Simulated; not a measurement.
**Single-point calculation of ZnGe**

ZnGe (Pm-3m, 8 atoms in the cell), computed with DFT PBE, scalar-relativistic, plane waves, PAW, no spin polarisation.

The structure was made by swapping elements on the sites of another compound; it need not be a known phase. It belongs to a series of runs on one base structure; here: caesium chloride type (Pm-3m, No. 221); cell x4. Figures and captions count atoms from 1; the log counts them from 0 in places.

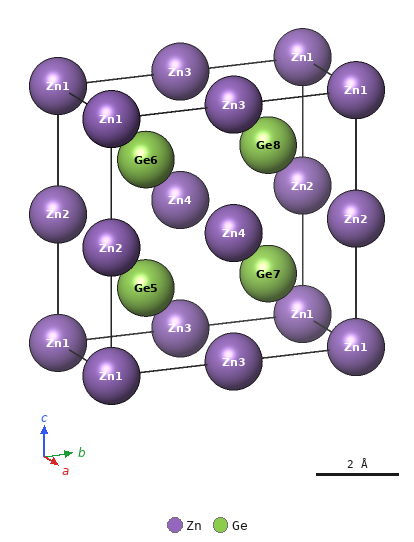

The input geometry (spheres-only view of the cell of the calculation, seen slightly off an axis; atoms are numbered from 1 in the order of the input).

## The input
```yaml
crystal:
  lattice:
    - [0.0, 0.0, 3.2883093278]
    - [6.5766186555, 0.0, 0.0]
    - [0.0, 6.5766186555, 0.0]
  atoms:
    - { symbol: Zn, position: [0.0, 0.0, 0.0] }
    - { symbol: Zn, position: [0.0, 0.0, 0.5] }
    - { symbol: Zn, position: [0.0, 0.5, 0.0] }
    - { symbol: Zn, position: [0.0, 0.5, 0.5] }
    - { symbol: Ge, position: [0.5, 0.25, 0.25] }
    - { symbol: Ge, position: [0.5, 0.25, 0.75] }
    - { symbol: Ge, position: [0.5, 0.75, 0.25] }
    - { symbol: Ge, position: [0.5, 0.75, 0.75] }
basis:
  ecutwfc: 420
kpoints:
  mp_grid: { grid: [8, 4, 4] }
hamiltonian:
  xc: pbe
scf:
  occupations: { method: gaussian, width: 0.1 }
output:
  forces: true
  stress: true
  eigenvalues: true
```

Hardware: 1 thread of Arm Neoverse V2, 24 GiB of memory available, shared host.

Run as:
```bash
dft run input.yaml --threads 1 --pin off --max-ram 2560MiB --backend cpu --events-out ev --progress --plain --runs-dir out
```

## Output
```
Engine: dft, aarch64-unknown-linux-gnu
Pseudopotentials: kind: paw
Pseudopotential: Zn, paw, valence charge 12, recommended cutoff 420 eV (normal), Zn.paw
Pseudopotential: Ge, paw, valence charge 14, recommended cutoff 420 eV (normal), Ge.paw
Functional definition: PBE
  parameter kappa = 0.804
  parameter beta = 0.06672455060314922
  exchange = pbe_x(kappa = kappa, mu = beta*pi^2/3)
  correlation = pbe_c(beta = beta)
Crystal: 8 atoms, lattice volume = 142.226 Å³
Basis set: ecut = 420 eV, 2783 PW (Γ), exchange–correlation on 48×90×90 points (8 copies of the dense FFT grid, shifted against one another)
Bands: 63, of which v1, the nominal top of the filled ones, is band 52 counted from 1 (51 counted from 0)
Symmetry: 64 space group operations
Space group: Pm-3m (ITA 221), of the structure as read, at distance tolerance 5.2e-5 Å
k-points: 30 of 128
Non-local potential: Zn, projectors of the file, l = 0: 2, l = 1: 2, l = 2: 3, l = 3: 1
Non-local potential: Ge, projectors of the file, l = 0: 2, l = 1: 2, l = 2: 3, l = 3: 1
PAW form: soft (Blöchl's): semilocal exchange-correlation on the pseudo side does not see the compensation charge
PAW one-centre angular grid: Zn, 590 points (default); XC on 64 Gauss nodes
PAW one-centre angular grid: Ge, 590 points (default); XC on 64 Gauss nodes
Initial density: superposition of atomic densities (neutral atoms: chi_scale 0, normalization atom), corrected by the library's trained network
Initial wavefunctions: pseudopotential atomic-orbital guess
Functional: x = pbe(κ = 0.804, μ = 0.2195149727645171), c = pbe(β = 0.06672455060314922)
SCF iter   1: F=—  HF=-30454.066970 eV  |F-HF|=—  |Δ(HF+E_count)|=         —  Δρ=7.71e-4  dr2=3.82e-4  ethr=1.77e-3  ⟨swp⟩=6.3  Hψ=7188  notcnv=0  defer=9
preconditioner: auto → Kerker (q_TF=auto, 2.590 Å⁻¹)  [metal: Δε(μ)=0.094 eV  Ē_g=16.591 eV  σ=0.100 eV  W_gap=0.46  n_scr=38 (ndim 8)  ℏωp=31.8 eV  f_vac=0.000  D(μ)=4.58/eV (n_scr^D=38)]
SCF iter   2: F=—  HF=-30454.065818 eV  |F-HF|=—  |Δ(HF+E_count)|=   1.15e-3  Δρ=4.16e-4  dr2=2.06e-4  ethr=3.67e-7  ⟨swp⟩=2.2  Hψ=3781  notcnv=0  defer=10
SCF iter   3: F=—  HF=-30454.065872 eV  |F-HF|=—  |Δ(HF+E_count)|=   5.42e-5  Δρ=2.34e-4  dr2=5.93e-5  ethr=1.98e-7  ⟨swp⟩=2.0  Hψ=3313  notcnv=0  defer=10
SCF iter   4: F=—  HF=-30454.065875 eV  |F-HF|=—  |Δ(HF+E_count)|=   2.78e-6  Δρ=3.69e-5  dr2=1.21e-6  ethr=5.70e-8  ⟨swp⟩=2.0  Hψ=2732  notcnv=0  defer=10
SCF iter   5: F=—  HF=-30454.065874 eV  |F-HF|=—  |Δ(HF+E_count)|=   4.34e-7  Δρ=1.54e-5  dr2=2.25e-7  ethr=1.17e-9  ⟨swp⟩=2.0  Hψ=3331  notcnv=0  defer=10
SCF iter   6: F=—  HF=-30454.065874 eV  |F-HF|=—  |Δ(HF+E_count)|=   1.00e-7  Δρ=1.56e-5  dr2=3.01e-7  ethr=9.62e-11  ⟨swp⟩=8.7  Hψ=8340  notcnv=0
SCF iter   7: F=-30454.065874 eV  HF=-30454.065874 eV  |F-HF|=1.19e-7  |Δ(HF+E_count)|=   1.71e-7  Δρ=6.57e-6  dr2=5.99e-8  ethr=9.62e-11  ⟨swp⟩=2.5  Hψ=6793  notcnv=0
SCF 1 converged in 7 iterations: F = -30454.065874 eV  dr2 = 5.99e-8
  greatest PAW one-centre occupation: 0.998 electrons in one spin orbital (limit 2), on the Ge atom at site 7 (counted from 0), in its partial waves of l = 2
```

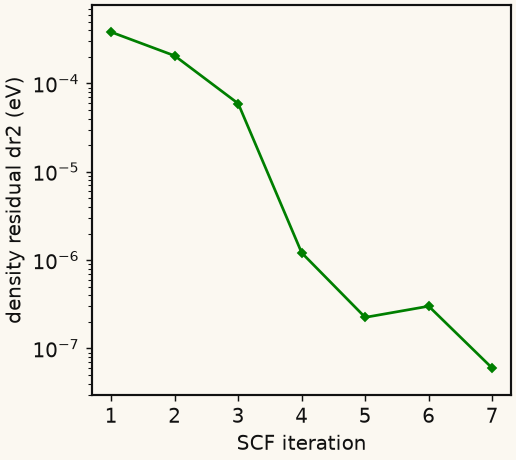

Convergence of the self-consistent field: density residual dr2 against the SCF iteration. The residual falls almost steadily, with no more than small rises.

```
SCF converged after 7 iterations
Free energy (F): -30454.065874 eV
Harris-Foulkes:  -30454.065874 eV  (|F-HF|=1.19e-7)
Internal energy: -30454.042930 eV  (E = F + TS)
E sigma→0 (E₀):  -30454.054402 eV
Entropy (-TS):   -0.022945 eV (-2.868 meV/atom)
Fermi energy:    10.467025 eV
--- Per-component energies (eV) ---
  E_band       = -304.971502
  E_kinetic    = 962.115986
  E_local      = -14882.312548  (includes V_loc(G=0)·N_el)
  E_nonlocal   = 4108.360890
  E_hartree    = 6385.760949
  E_xc         = -850.534486
  E_vxc        = -464.718065  (∫ρ·V_xc dr)
  E_paw        = -15368.804575  (= ΣΔE_a)
  E_vpaw       = -2799.925404  (= ΣTr[D̂ρ^β])
  E_aug_tail   = -0.000055  (compensation charges beyond the density's cutoff)
  E_ewald      = -10808.629091
  E_smearing   = -0.022945  (= −TS)
  E_closure    = -0.000000  (closes the sum)
  Σ components = -30454.065874   (vs F -30454.065874, Δ=0.00e0)
--- Forces (eV/Å), atoms counted from 1 ---
  atom   1  Zn    -0.00000000    -0.00000000    -0.00000000
  atom   2  Zn     0.00000000    -0.00000000    -0.00000000
  atom   3  Zn    -0.00000000    -0.00000000    -0.00000000
  atom   4  Zn     0.00000000    -0.00000000    -0.00000000
  atom   5  Ge    -0.00000000     0.00000000     0.00000000
  atom   6  Ge     0.00000000     0.00000000    -0.00000000
  atom   7  Ge     0.00000000     0.00000000     0.00000000
  atom   8  Ge     0.00000000     0.00000000     0.00000000
  max |Σ_I F_I| component: 1.94e-26 eV/Å
--- Stress (GPa, compression-positive) ---
        0.191489       0.000000      -0.000000
        0.000000       0.191489      -0.000000
       -0.000000      -0.000000       0.191489
  P = ⅓ Tr σ = 0.1915 GPa (1.915 kbar)
--- Band table (eV; the first three rows and the last of 30) ---
  k-point 0: bands = ["-14.2568", "-14.2568", "-14.2546", "-14.2546", "-14.2500", "-14.2363", "-14.2332", "-14.2332", "-14.2332", "-14.2332", "-14.2323", "-14.2323", "-14.2215", "-14.2215", "-14.2215", "-14.2201", "-14.2201", "-14.2193", "-14.2193", "-14.1976", "-1.4356", "1.0233", "1.0233", "1.8466", "2.6654", "2.6654", "3.0475", "3.0475", "3.0928", "3.0928", "3.1453", "3.2040", "3.2040", "3.2040", "3.2040", "3.2684", "3.2684", "3.3658", "3.3658", "3.3658", "3.3752", "3.3752", "3.4985", "4.2705", "4.2705", "4.8263", "6.3671", "6.3671", "8.1515", "11.7338", "11.7338", "11.7338", "12.3767", "14.3828", "14.3828", "14.3828", "14.3828", "15.4213", "16.1503", "16.1503", "16.5366", "16.5366", "17.1488"]
  k-point 1: bands = ["-14.2565", "-14.2549", "-14.2513", "-14.2507", "-14.2475", "-14.2378", "-14.2357", "-14.2330", "-14.2324", "-14.2315", "-14.2315", "-14.2305", "-14.2248", "-14.2232", "-14.2232", "-14.2218", "-14.2213", "-14.2203", "-14.2173", "-14.2019", "-1.2288", "0.3085", "1.1478", "1.7414", "2.7971", "3.0036", "3.0542", "3.0687", "3.0861", "3.1195", "3.1232", "3.2135", "3.2266", "3.2266", "3.2590", "3.2698", "3.2837", "3.3409", "3.3409", "3.3593", "3.3672", "3.3739", "3.4307", "4.1497", "4.3606", "5.0336", "5.5466", "7.5769", "9.4645", "9.5400", "11.9762", "11.9762", "12.3151", "13.5094", "13.6813", "13.6813", "14.4885", "14.5040", "15.2274", "15.2288", "16.7018", "17.2180", "17.5389"]
  k-point 2: bands = ["-14.2557", "-14.2557", "-14.2430", "-14.2430", "-14.2416", "-14.2416", "-14.2380", "-14.2380", "-14.2327", "-14.2327", "-14.2273", "-14.2273", "-14.2273", "-14.2273", "-14.2262", "-14.2262", "-14.2208", "-14.2208", "-14.2109", "-14.2109", "-0.6219", "-0.6219", "1.4531", "1.4531", "3.0341", "3.0341", "3.0701", "3.0701", "3.1005", "3.1005", "3.2362", "3.2362", "3.2393", "3.2393", "3.2827", "3.2827", "3.2827", "3.2827", "3.3212", "3.3212", "3.3705", "3.3705", "3.5319", "3.5319", "4.7250", "4.7250", "7.0251", "7.0251", "9.7457", "9.7457", "11.7765", "11.7765", "12.6702", "12.6702", "12.6702", "12.6702", "14.2906", "14.2906", "14.8313", "14.8313", "17.1925", "17.1925", "18.0518"]
  k-point 29: bands = ["-14.2411", "-14.2411", "-14.2411", "-14.2411", "-14.2400", "-14.2400", "-14.2400", "-14.2400", "-14.2329", "-14.2329", "-14.2329", "-14.2329", "-14.2262", "-14.2262", "-14.2262", "-14.2262", "-14.2077", "-14.2077", "-14.2077", "-14.2077", "1.8943", "1.8943", "1.8943", "1.8943", "3.0552", "3.0552", "3.0552", "3.0552", "3.1142", "3.1142", "3.1142", "3.1142", "3.2749", "3.2749", "3.2749", "3.2749", "3.3632", "3.3632", "3.3632", "3.3632", "3.9891", "3.9891", "3.9891", "3.9891", "5.4976", "5.4976", "5.4976", "5.4976", "9.9293", "9.9293", "9.9293", "9.9293", "11.1999", "11.1999", "11.1999", "11.1999", "12.1840", "12.1840", "12.1840", "12.1840", "13.3091", "13.3091", "13.3091"]
```

## Summary

| quantity | value |
| --- | --- |
| outcome | converged |
| space group (tolerance 0.01 Å) | Pm-3m (221) |
| electrons treated | 104 |
| free energy | −30454.0659 eV |
| Fermi energy | 10.467 eV |
| gap on the k-point mesh | none (metallic) |
| pressure | 0.19 GPa |
| largest force (length of the vector) | under 0.001 eV/Å |
| wall time | 19 s |
| peak memory | 0.5 GiB |
